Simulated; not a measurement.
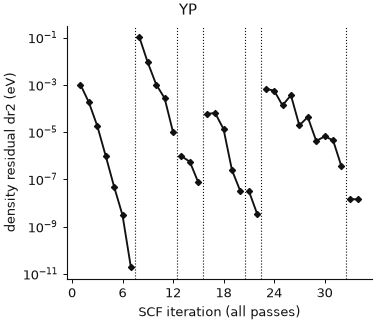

The plot shows the SCF iterations of a calculation: density residual dr2. The run starts with a semilocal functional; after that each stretch between dotted lines is one SCF of the hybrid functional between two exact rebuilds of the exchange operator by the outer loop. The starting density is a sum of atomic densities corrected by a trained network. The program stopped passes 2 and 6 early, since the exchange operator was about to change.

YP (2 atoms in the cell), run with an electronic-structure code.

```
crystal:
  lattice:
    - [3.4760620265, 0.0, 0.0]
    - [0.0, 3.4760620265, 0.0]
    - [0.0, 0.0, 3.4760620265]
  atoms:
    - { symbol: "Y", position: [0.0, 0.0, 0.0] }
    - { symbol: P, position: [0.5, 0.5, 0.5] }
kpoints:
  mp_grid: { grid: [4, 4, 4] }
hamiltonian:
  xc: hse06
scf:
  occupations: { method: fermi_dirac, width: 0.02 }
gw:
  n_empty_bands: 30
  ecut_chi: 10
  qp_bands: [v1, c1]
  qp_kpoints: band_edges
  screening: { model: contour_deformation }
```

Run as:
```bash
dft run input.yaml --threads 4 --pin off --max-ram 3686MiB --backend cpu --events-out ev --progress --plain --runs-dir out
```

How did this run end?

It ended with an error after 34 iterations in all. There are 7 passes, of 7, 5, 3, 5, 2, 10 and 2 iterations.

What lies behind the failure?

The program's message: G₀W₀ refused: G₀W₀ requires an insulating spectrum, but band 7 at k-index 0 (both counted from 0) has fractional occupation f = 0.1742138 (expected 0 or 2). The pass judges the occupations at the input's 0.02 eV smearing even where the SCF narrowed it. If the crystal has a gap, the smearing's tails reach a band edge, so set scf.occupations.method: fixed, or a narrower scf.occupations.width. For a metal, which is not supported, drop the gw: section.

Cost: the run behind this (2 atoms in its input) lasted 7.3 s of wall time on 4 threads of Arm Neoverse V1. The host was shared with other jobs. The program was a development build.
